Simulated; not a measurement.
**Stack of Cl-SiC-Cl chair under W2CO2 MXene, upper layer turned by 180° in a perpendicular field**

Aim: how the stack of Cl-SiC-Cl chair under W2CO2 MXene, upper layer turned by 180° screens a field along its normal, and what the field does to its bands. A positive field points along +c.

Method: plane-wave DFT, PBE-D3(BJ), built-in PAW, in the first sound run; inputs show where later runs differ.

### Step 1. The starting structure

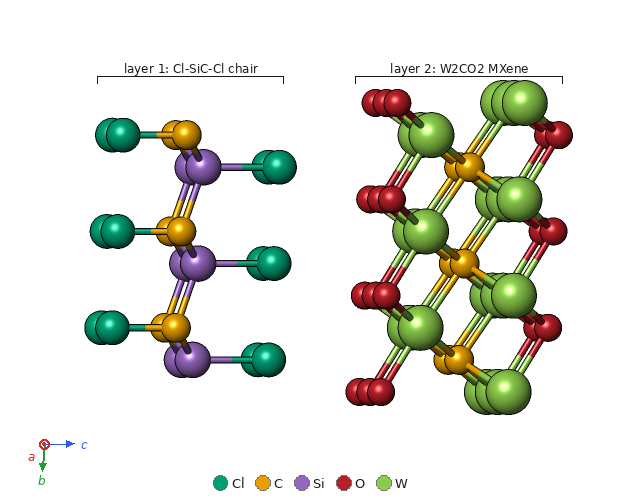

The cell as given, from the side, with the c axis across the page (chlorine teal, carbon orange, silicon purple, oxygen red, tungsten green). 2×3×1 cells are drawn. Bonds to atoms that aren't drawn are left out. Some periodic images of atoms are drawn too.

The cell holds 9 atoms: 2 Cl, 2 C, 1 Si, 2 O and 2 W. Cell: a = 3.105 Å, b = 3.105 Å, c = 55.418 Å, α = 90.0°, β = 90.0°, γ = 120.0°. Regions: layer 1: Cl-SiC-Cl chair, 4 atoms (2 Cl, 1 C and 1 Si); layer 2: W2CO2 MXene, 5 atoms (2 O, 2 W and 1 C). Vacuum lies along c.

### Step 2. Relaxation

The starting cell is a guess, so the in-plane lattice and the atoms are relaxed first, with the slab cut off from its images along the normal.

input.yaml

```yaml
crystal:
  lattice:
    - [3.105454, 0.0, 0.0]
    - [-1.552727, 2.6894020543, 0.0]
    - [0.0, 0.0, 55.4177249137]
  atoms:
    - { symbol: Cl, position: [0.6666666667, 0.3333333333, 0.389766993] }
    - { symbol: C, position: [0.6666666667, 0.3333333333, 0.4218866804] }
    - { symbol: Si, position: [0.3333333333, 0.6666666667, 0.4331345859] }
    - { symbol: Cl, position: [0.3333333333, 0.6666666667, 0.4715699422] }
    - { symbol: O, position: [0.0, 0.0, 0.5257042467] }
    - { symbol: W, position: [0.6666666667, 0.3333333333, 0.5457157695] }
    - { symbol: C, position: [0.3333333333, 0.6666666667, 0.5679686269] }
    - { symbol: W, position: [0.0, 0.0, 0.5902214843] }
    - { symbol: O, position: [0.6666666667, 0.3333333333, 0.610233007] }
  periodic: [true, true, false]
kpoints:
  mp_grid: { grid: [12, 12, 1] }
hamiltonian:
  xc: pbe
  dispersion: d3bj
scf:
  occupations: { method: fermi_dirac, width: 0.05 }
  convergence: { dr2_threshold: 1.0e-09 }
relax:
  f_tol: 0.004
  max_steps: 90
  cell: {}
output:
  write_potential: true
  write_density: true
  volumetric_format: npy
```

The run is started by

```sh
$ dft run input.yaml --threads 4 --pin off --max-ram 6144MiB --backend cpu --events-out ev --progress --plain --runs-dir out
```

Numbers of over 12 decimals in the logs are rounded to 6 here.

Log:

```text
Warning: relax.cell: scf.convergence.dr2_threshold = 1e-9 eV is looser than the 1.82323789454e-10 eV advised for a relaxation that steers and ends on the stress (1e-10 eV for each atom of the cell: 9, times the square of relax.cell.stress_2d_tol = 0.05 N/m over 22.2 Å (the atoms' height at the walk's start and 5 Å past either face), 2.250e-2 GPa, over a crystal's default 0.05). What an SCF threshold leaves in a stress goes as its square root, and in the free energy as the threshold itself, and one threshold admits the most on a small cell: [figures from the program's tests cut] Set scf.convergence.dr2_threshold to 1.82323789454e-10 eV or tighter. [rest of the remark cut]
Engine: dft, aarch64-unknown-linux-gnu
Pseudopotentials: kind: paw
Pseudopotential: Cl, paw, valence charge 7, recommended cutoff 420 eV (normal), Cl.paw
Pseudopotential: C, paw, valence charge 4, recommended cutoff 420 eV (normal), C.paw
Pseudopotential: Si, paw, valence charge 4, recommended cutoff 420 eV (normal), Si.paw
Pseudopotential: O, paw, valence charge 6, recommended cutoff 420 eV (normal), O.paw
Pseudopotential: W, paw, valence charge 14, recommended cutoff 420 eV (normal), W.paw
Functional definition: PBE
  parameter kappa = 0.804
  parameter beta = 0.066725
  exchange = pbe_x(kappa = kappa, mu = beta*pi^2/3)
  correlation = pbe_c(beta = beta)
Crystal: 9 atoms, lattice volume = 462.839 Å³
Basis set: ecut = 420 eV, 8981 PW (Γ), exchange–correlation on 48×48×750 points (8 copies of the dense FFT grid, shifted against one another)
Bands: 42, of which v1, the nominal top of the filled ones, is band 33 counted from 1 (32 counted from 0)
Symmetry: 6 space group operations
Space group: P3m1 (ITA 156), of the structure as read, at distance tolerance 7.7e-5 Å
k-points: 19 of 144 (time reversal used)
Non-local potential: Cl, projectors of the file, l = 0: 2, l = 1: 2, l = 2: 2
Non-local potential: C, projectors of the file, l = 0: 2, l = 1: 2, l = 2: 1
Non-local potential: Si, projectors of the file, l = 0: 2, l = 1: 2, l = 2: 2
Non-local potential: O, projectors of the file, l = 0: 2, l = 1: 2, l = 2: 1
Non-local potential: W, projectors of the file, l = 0: 3, l = 1: 2, l = 2: 2, l = 3: 1
PAW form: soft (Blöchl's): semilocal exchange-correlation on the pseudo side does not see the compensation charge
PAW one-centre angular grid: Cl, 110 points (default); XC on 64 Gauss nodes
PAW one-centre angular grid: C, 110 points (default); XC on 64 Gauss nodes
PAW one-centre angular grid: Si, 110 points (default); XC on 64 Gauss nodes
PAW one-centre angular grid: O, 110 points (default); XC on 64 Gauss nodes
PAW one-centre angular grid: W, 590 points (default); XC on 64 Gauss nodes
Initial density: superposition of atomic densities (neutral atoms: chi_scale 0, normalization atom), corrected by the library's trained network
Initial wavefunctions: pseudopotential atomic-orbital guess
Functional: x = pbe(κ = 0.804, μ = 0.219515), c = pbe(β = 0.066725)
SCF iter   1: F=—  HF=-25202.961414 eV  |F-HF|=—  |Δ(HF+E_count)|=         —  Δρ=3.88e-3  dr2=2.15e-1  ethr=1.77e-3  ⟨swp⟩=16.3  Hψ=6324  notcnv=0  defer=6
preconditioner: auto → LDOS  [metal: Δε(μ)=0.017 eV  Ē_g=10.020 eV  σ=0.050 eV  W_gap=0.08  n_scr=34 (ndim 8)  ℏωp=12.2 eV  f_vac=0.723  D(μ)=3.71/eV (n_scr^D=20)  β→1.0]
SCF iter   2: F=—  HF=-25208.718498 eV  |F-HF|=—  |Δ(HF+E_count)|=    5.76e0  Δρ=5.33e-2  dr2=7.03e2  ethr=3.25e-4  ⟨swp⟩=8.1  Hψ=2641  notcnv=0  defer=28  recentre
SCF iter   3: F=—  HF=-25202.954013 eV  |F-HF|=—  |Δ(HF+E_count)|=    5.76e0  Δρ=3.11e-3  dr2=1.55e-1  ethr=3.25e-4  ⟨swp⟩=5.5  Hψ=2097  notcnv=0  defer=22
SCF iter   4: F=—  HF=-25202.946921 eV  |F-HF|=—  |Δ(HF+E_count)|=   7.09e-3  Δρ=2.44e-3  dr2=1.13e-1  ethr=2.35e-4  ⟨swp⟩=2.5  Hψ=1113  notcnv=0  defer=21
SCF iter   5: F=—  HF=-25202.939492 eV  |F-HF|=—  |Δ(HF+E_count)|=   7.43e-3  Δρ=9.63e-4  dr2=6.06e-2  ethr=1.72e-4  ⟨swp⟩=3.1  Hψ=1278  notcnv=0  defer=23
SCF iter   6: F=—  HF=-25202.939464 eV  |F-HF|=—  |Δ(HF+E_count)|=   2.83e-5  Δρ=5.60e-4  dr2=4.81e-2  ethr=9.18e-5  ⟨swp⟩=2.9  Hψ=1154  notcnv=0  defer=23
SCF iter   7: F=—  HF=-25202.938243 eV  |F-HF|=—  |Δ(HF+E_count)|=   1.22e-3  Δρ=4.79e-4  dr2=4.12e-2  ethr=7.29e-5  ⟨swp⟩=1.8  Hψ=963  notcnv=0  defer=23
SCF iter   8: F=—  HF=-25202.937090 eV  |F-HF|=—  |Δ(HF+E_count)|=   1.15e-3  Δρ=4.05e-4  dr2=3.57e-2  ethr=6.25e-5  ⟨swp⟩=2.0  Hψ=931  notcnv=0  defer=23
SCF iter   9: F=—  HF=-25202.935939 eV  |F-HF|=—  |Δ(HF+E_count)|=   1.15e-3  Δρ=3.63e-4  dr2=3.10e-2  ethr=5.40e-5  ⟨swp⟩=1.6  Hψ=979  notcnv=0  defer=27
SCF iter  10: F=—  HF=-25202.934306 eV  |F-HF|=—  |Δ(HF+E_count)|=   1.63e-3  Δρ=3.38e-4  dr2=2.23e-2  ethr=4.69e-5  ⟨swp⟩=1.8  Hψ=863  notcnv=0  defer=25
SCF iter  11: F=—  HF=-25202.931177 eV  |F-HF|=—  |Δ(HF+E_count)|=   3.13e-3  Δρ=4.26e-4  dr2=8.68e-3  ethr=3.38e-5  ⟨swp⟩=2.6  Hψ=1015  notcnv=0  defer=25
SCF iter  12: F=—  HF=-25202.928822 eV  |F-HF|=—  |Δ(HF+E_count)|=   2.35e-3  Δρ=6.46e-4  dr2=1.91e-3  ethr=1.31e-5  ⟨swp⟩=2.6  Hψ=1466  notcnv=0  defer=27
SCF iter  13: F=—  HF=-25202.928695 eV  |F-HF|=—  |Δ(HF+E_count)|=   1.27e-4  Δρ=2.69e-4  dr2=5.33e-4  ethr=2.90e-6  ⟨swp⟩=2.9  Hψ=1356  notcnv=0  defer=27
SCF iter  14: F=—  HF=-25202.928810 eV  |F-HF|=—  |Δ(HF+E_count)|=   1.15e-4  Δρ=1.47e-4  dr2=1.19e-3  ethr=8.08e-7  ⟨swp⟩=3.3  Hψ=1550  notcnv=0  defer=27
SCF iter  15: F=—  HF=-25202.928755 eV  |F-HF|=—  |Δ(HF+E_count)|=   5.52e-5  Δρ=8.47e-5  dr2=2.76e-4  ethr=8.08e-7  ⟨swp⟩=2.1  Hψ=966  notcnv=0  defer=27
SCF iter  16: F=—  HF=-25202.928760 eV  |F-HF|=—  |Δ(HF+E_count)|=   4.62e-6  Δρ=4.15e-5  dr2=2.16e-4  ethr=4.18e-7  ⟨swp⟩=2.5  Hψ=1130  notcnv=0  defer=27
SCF iter  17: F=—  HF=-25202.928762 eV  |F-HF|=—  |Δ(HF+E_count)|=   2.80e-6  Δρ=1.93e-5  dr2=6.48e-5  ethr=3.27e-7  ⟨swp⟩=2.4  Hψ=994  notcnv=0  defer=27
SCF iter  18: F=—  HF=-25202.928709 eV  |F-HF|=—  |Δ(HF+E_count)|=   5.31e-5  Δρ=1.51e-5  dr2=4.89e-5  ethr=9.82e-8  ⟨swp⟩=2.7  Hψ=1092  notcnv=0  defer=27
SCF iter  19: F=—  HF=-25202.928712 eV  |F-HF|=—  |Δ(HF+E_count)|=   2.21e-6  Δρ=9.37e-6  dr2=1.84e-5  ethr=7.41e-8  ⟨swp⟩=1.3  Hψ=830  notcnv=0  defer=26
SCF iter  20: F=—  HF=-25202.928707 eV  |F-HF|=—  |Δ(HF+E_count)|=   4.33e-6  Δρ=3.03e-6  dr2=1.56e-6  ethr=2.79e-8  ⟨swp⟩=1.5  Hψ=823  notcnv=0  defer=26
SCF iter  21: F=—  HF=-25202.928662 eV  |F-HF|=—  |Δ(HF+E_count)|=   4.54e-5  Δρ=2.36e-6  dr2=5.40e-8  ethr=2.36e-9  ⟨swp⟩=2.8  Hψ=1357  notcnv=0  defer=26
[...]
relax step   6: F+E_penalty+E_count = -25203.53336069 eV  Δ(F+E_penalty+E_count) = +4.860e-4 eV  max|allowed force component| = 1.801e-1 eV/Å  Δτ_max = 0.0142 Å  P = +0.076 N/m  Ω = 474.997 Å³  energy of the carried Pulay correction = -6.403e-3 eV  fix = [c, alpha, beta]  (8 SCF iters, rejected (line search))
relax step   7: F+E_penalty+E_count = -25203.53410812 eV  Δ(F+E_penalty+E_count) = -2.614e-4 eV  max|allowed force component| = 1.515e-2 eV/Å  Δτ_max = 0.0068 Å  P = +0.021 N/m  Ω = 474.923 Å³  energy of the carried Pulay correction = -6.365e-3 eV  fix = [c, alpha, beta]  reactions: c +0.000 N/m  (8 SCF iters, accepted)
relax step   8: F+E_penalty+E_count = -25203.53408917 eV  Δ(F+E_penalty+E_count) = +1.896e-5 eV  max|allowed force component| = 1.128e-2 eV/Å  Δτ_max = 0.0031 Å  P = +0.009 N/m  Ω = 474.967 Å³  energy of the carried Pulay correction = -6.388e-3 eV  fix = [c, alpha, beta]  reactions: c +0.000 N/m  (7 SCF iters, accepted)
relax step   9: F+E_penalty+E_count = -25203.53409513 eV  Δ(F+E_penalty+E_count) = -5.968e-6 eV  max|allowed force component| = 3.641e-3 eV/Å  Δτ_max = 0.0006 Å  P = +0.003 N/m  Ω = 474.968 Å³  energy of the carried Pulay correction = -6.388e-3 eV  fix = [c, alpha, beta]  reactions: c +0.000 N/m  (5 SCF iters, accepted)
relax step  10: F+E_penalty+E_count = -25203.54157843 eV  Δ(F+E_penalty+E_count) = -7.483e-3 eV  max|allowed force component| = 3.632e-3 eV/Å  Δτ_max = 0.0000 Å  P = +0.167 N/m  Ω = 474.968 Å³  fix = [c, alpha, beta]  reactions: c +0.000 N/m  stress off target by 1.67e-1 N/m on what of the cell is left free  SCF on the basis re-selected at this cell (its energy is not comparable with the rows above)  (6 SCF iters)
relax step  11: F+E_penalty+E_count = -25203.54149427 eV  Δ(F+E_penalty+E_count) = +8.417e-5 eV  max|allowed force component| = 2.716e-3 eV/Å  Δτ_max = 0.0004 Å  P = +0.031 N/m  Ω = 475.173 Å³  energy of the carried Pulay correction = -1.073e-4 eV  fix = [c, alpha, beta]  reactions: c +0.000 N/m  (6 SCF iters, accepted)
iter 1 solved again at ethr=3.34e-7 eV; its pass at ethr=3.10e-3 eV (dr2=2.20e-4 eV) is discarded
SCF iter   1: F=—  HF=-25203.541811 eV  |F-HF|=—  |Δ(HF+E_count)|=         —  Δρ=2.27e-6  dr2=9.46e-9  ethr=3.34e-7  ⟨swp⟩=6.8  Hψ=10824  notcnv=0
eigensolver tolerance schedule: the retry pair's looser diagonalisation over-reported the residual by 23292.03 of it (diagonalisation noise at an unbounded share of the residual, at the tolerance the schedule requests for it); recorded, not acted on — ethr = c·dr2/N_el stays at c = 1.0e-1
SCF iter   2: F=—  HF=-25203.541614 eV  |F-HF|=—  |Δ(HF+E_count)|=   1.97e-4  Δρ=2.21e-6  dr2=2.26e-8  ethr=1.43e-11  ⟨swp⟩=8.5  Hψ=4435  notcnv=0
SCF iter   3: F=—  HF=-25203.541614 eV  |F-HF|=—  |Δ(HF+E_count)|=   4.57e-9  Δρ=9.90e-7  dr2=2.69e-9  ethr=1.43e-11  ⟨swp⟩=3.8  Hψ=1520  notcnv=0
SCF iter   4: F=—  HF=-25203.541614 eV  |F-HF|=—  |Δ(HF+E_count)|=  2.11e-10  Δρ=6.27e-7  dr2=1.39e-9  ethr=4.07e-12  ⟨swp⟩=3.2  Hψ=1535  notcnv=0
SCF iter   5: F=-25203.541614 eV  HF=-25203.541614 eV  |F-HF|=1.09e-10  |Δ(HF+E_count)|=  1.82e-11  Δρ=1.48e-7  dr2=1.02e-10  ethr=1.52e-12  ⟨swp⟩=20.5  Hψ=7920  notcnv=0
SCF 12 converged in 5 iterations: F = -25203.541614 eV  dr2 = 1.02e-10
relax step  12: F+E_penalty+E_count = -25203.54161378 eV  Δ(F+E_penalty+E_count) = -1.195e-4 eV  max|allowed force component| = 2.701e-3 eV/Å  Δτ_max = 0.0000 Å  P = +0.032 N/m  Ω = 475.173 Å³  fix = [c, alpha, beta]  reactions: c +0.000 N/m  stress off target by 3.20e-2 N/m on what of the cell is left free  SCF on the basis re-selected at this cell (its energy is not comparable with the rows above)  (5 SCF iters)
basis re-selected at this cell: Δ(F+E_penalty+E_count) = -1.195e-4 eV, ΔP = +0.001 N/m vs the last step (what re-selecting the basis moved, of the pressure what is left beyond the Pulay correction that the steps carried, after the strain that the cell walked since its last selection, with what the two solves' SCF thresholds leave and, on support functions, any second-order correction that the steps lacked; it is no m [...]
WARN: The output density's exchange-correlation potential varies sharply where the density is thin. Do not read a vacuum level from v_tot or v_xc, or from such a field of the output density. On a cell that repeats whose density bears no net charge and no dipole along the vacuum's axis use v_es (v_loc + v_h of the components); under efield.dipole_correction with no amplitude use v_es + v_field, which holds any externa [...]
SCF converged after 5 iterations
Free energy (F): -25203.541614 eV
Harris-Foulkes:  -25203.541614 eV  (|F-HF|=1.09e-10)
Internal energy: -25203.527189 eV  (E = F + TS)
E sigma→0 (E₀):  -25203.534401 eV
Entropy (-TS):   -0.014425 eV (-1.603 meV/atom)
Fermi energy:    -5.463539 eV
--- Per-component energies (eV) ---
  E_band       = -1506.447172
  E_kinetic    = 1798.369495
  E_local      = -444166.936587  (includes V_loc(G=0)·N_el)
  E_nonlocal   = 230.914439
  E_hartree    = 221019.012349
  E_xc         = -1048.736534
  E_vxc        = -1078.158469  (∫ρ·V_xc dr)
  E_paw        = -19468.988944  (= ΣΔE_a)
  E_vpaw       = -328.664604  (= ΣTr[D̂ρ^β])
  E_aug_tail   = 0.004921  (compensation charges beyond the density's cutoff)
  E_ewald      = 216434.994167
  E_disp       = -2.160495  (pairwise vdW)
  E_smearing   = -0.014425  (= −TS)
  E_closure    = -0.000000  (closes the sum)
  Σ components = -25203.541614   (vs F -25203.541614, Δ=0.00e0)
--- Forces (eV/Å), atoms counted from 1 ---
  atom   1  Cl     0.00000000     0.00000000    -0.00193357
  atom   2  C      0.00000000    -0.00000000     0.00030520
  atom   3  Si     0.00000000     0.00000000     0.00270066
  atom   4  Cl     0.00000000    -0.00000000    -0.00111505
  atom   5  O     -0.00000000     0.00000000     0.00182482
  atom   6  W      0.00000000    -0.00000000    -0.00178104
  atom   7  C     -0.00000000     0.00000000    -0.00069423
  atom   8  W     -0.00000000     0.00000000     0.00238670
  atom   9  O      0.00000000    -0.00000000    -0.00169823
  max |Σ_I F_I| component: 4.75e-6 eV/Å
--- 2D stress c σ (N/m, compression-positive) ---
        0.032044       0.000000      -0.000000
        0.000000       0.032044      -0.000000
       -0.000000      -0.000000       0.000000
  P = ½ c Tr σ = 0.0320 N/m
--- Band table (eV; the first three rows and the last of 19) ---
  k-point 0: bands = [... 29 lower, -6.6408, -6.6408, -6.0945, -5.5023, -5.5023, -4.6264, -4.6264, -3.9946, ... 5 higher]
  k-point 1: bands = [... 29 lower, -6.9794, -6.7084, -6.0244, -5.8506, -5.5739, -4.5222, -4.5205, -3.8559, ... 5 higher]
  k-point 2: bands = [... 29 lower, -6.8898, -6.7063, -6.6984, -5.7594, -5.6526, -4.3491, -4.1664, -3.4316, ... 5 higher]
  k-point 18: bands = [... 29 lower, -8.4479, -8.4028, -6.1394, -6.0763, -6.0750, -3.5852, -3.5689, -2.7897, ... 5 higher]
  the weakly bound empty levels are not read free of the cell's end (no_gap_told)
--- Relaxed structure (10 steps of the walk, 9 accepted, 2 SCFs on fresh bases) ---
  F+E_penalty+E_count = -25203.54161378 eV   max|allowed force component| = 2.701e-3 eV/Å   (the final SCF, on the basis selected at the relaxed cell)
  cell:  # Å, volume = 475.1729 Å³
    - [3.146561, 0.0, 0]
    - [-1.573281, 2.725002, 0]
    - [0, 0, 55.4177249137]
  atoms:
    - { symbol: Cl, position: [0.666667, 0.333333, 0.394167] }
    - { symbol: C, position: [0.666667, 0.333333, 0.427008] }
    - { symbol: Si, position: [0.333333, 0.666667, 0.437366] }
    - { symbol: Cl, position: [0.333333, 0.666667, 0.473998] }
    - { symbol: O, position: [-1.6219307559185676e-17, -1.850371707681665e-17, 0.524845] }
    - { symbol: W, position: [0.666667, 0.333333, 0.545065] }
    - { symbol: C, position: [0.333333, 0.666667, 0.564726] }
    - { symbol: W, position: [-1.6219307559185657e-17, -1.8503717076816613e-17, 0.584432] }
    - { symbol: O, position: [0.666667, 0.333333, 0.604595] }
```

Elapsed: 4.6 min, on 4 threads of Arm Neoverse N1, shared host; peak memory 1.1 GiB; 18 min of CPU time.

The steps of the relaxation:

```
step  energy less that of the first step (eV)  largest force component (eV/Å)  volume (Å³)
   1                                   0.0000                          2.4237       462.84
   2                                  -0.5142                          0.9818       475.60
   3                                  -0.5836                          0.5882       472.66
   4                                  -0.6044                          0.1788       474.38
   5                                  -0.6052                          0.0890       474.99
   6                                  -0.6047                          0.1801       475.00
   7                                  -0.6054                          0.0152       474.92
   8                                  -0.6054                          0.0113       474.97
   9                                  -0.6054                          0.0036       474.97
 10*                                  -0.6129                          0.0036       474.97
  11                                  -0.6128                          0.0027       475.17
 12*                                  -0.6130                          0.0027       475.17
```

Relaxation steps marked * repeat the geometry before them on a plane-wave basis chosen anew for their cell, so energy and pressure can jump there. Relaxation step 6 was tried and not accepted.

Forces are held to the 6 operations that the run works with; a distortion that breaks them can't arise in this run.

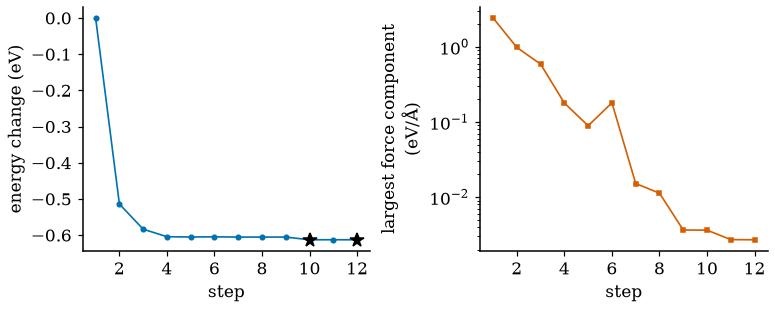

Energy and largest force along the relaxation. Stars mark steps on a basis chosen anew.

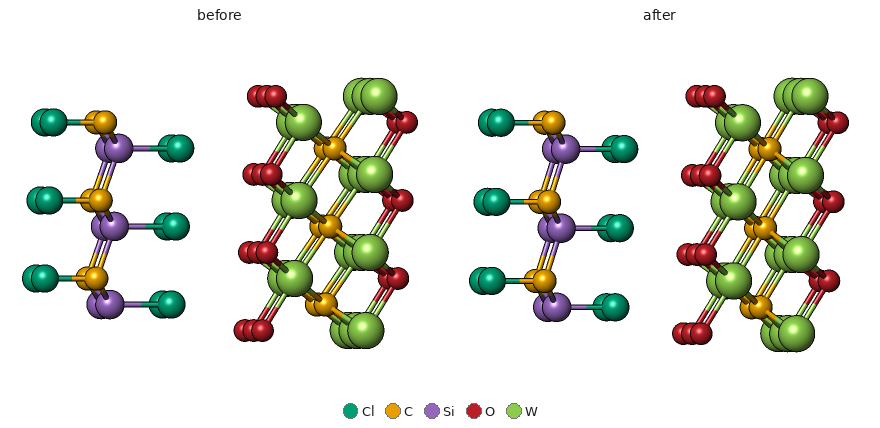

The structure before and after the relaxation, drawn at the same scale. Bonds to atoms that aren't drawn are left out.

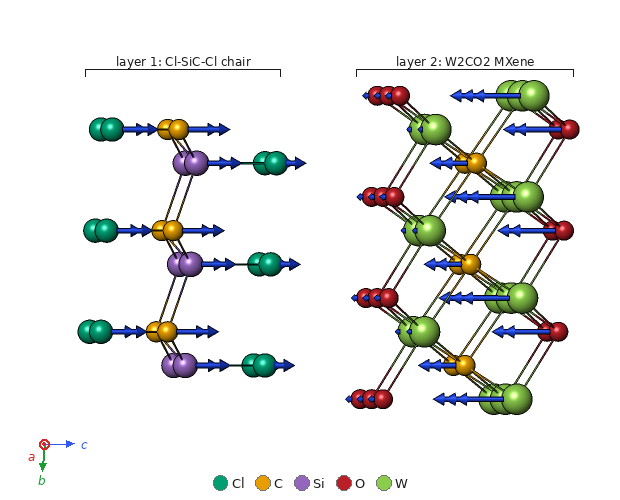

Displacements in the relaxation, exaggerated, measured against the changing cell; the longest in the cell stands for 0.32 Å. Bonds to atoms that aren't drawn are left out. 2×3×1 cells are drawn. Some periodic images of atoms are drawn too.

```
cell as run  before  after  change
      a (Å)   3.105  3.147  +1.3 %
      b (Å)   3.105  3.147  +1.3 %
```

The atoms that moved most (Å, along periodic axes as changes of fractional coordinates times the final cell, across vacuum about the mean position):

```
atom     dx     dy      dz  length
  W8  0.000  0.000  -0.321   0.321
  O9  0.000  0.000  -0.312   0.312
  C2  0.000  0.000   0.284   0.284
 Cl1  0.000  0.000   0.244   0.244
 Si3  0.000  0.000   0.234   0.234
  C7  0.000  0.000  -0.180   0.180
 Cl4  0.000  0.000   0.135   0.135
  O5  0.000  0.000  -0.048   0.048
```

Numbers from this step:

| Property | Result |
| --- | --- |
| energy at zero smearing | -25203.5344 eV |

The lattice constant a goes from 3.105 to 3.147 Å.

(Part 1 of 4 ends here.)

[Logs are printed without paths, hosts, clocks, repeated set-up lines and the standing remarks that a program may print on its own settings, such as how far it seeks lower states.]

[Hosts, paths, dates, database ids (printed as entryN), source tags and the programs' standing remarks are cut or masked in the printed files.]

[Maps of the electrostatic potential energy from the program leave out the sawtooth potential of an applied field or a dipole correction, so their vacuum need not be flat; planar profiles and work functions include it.]
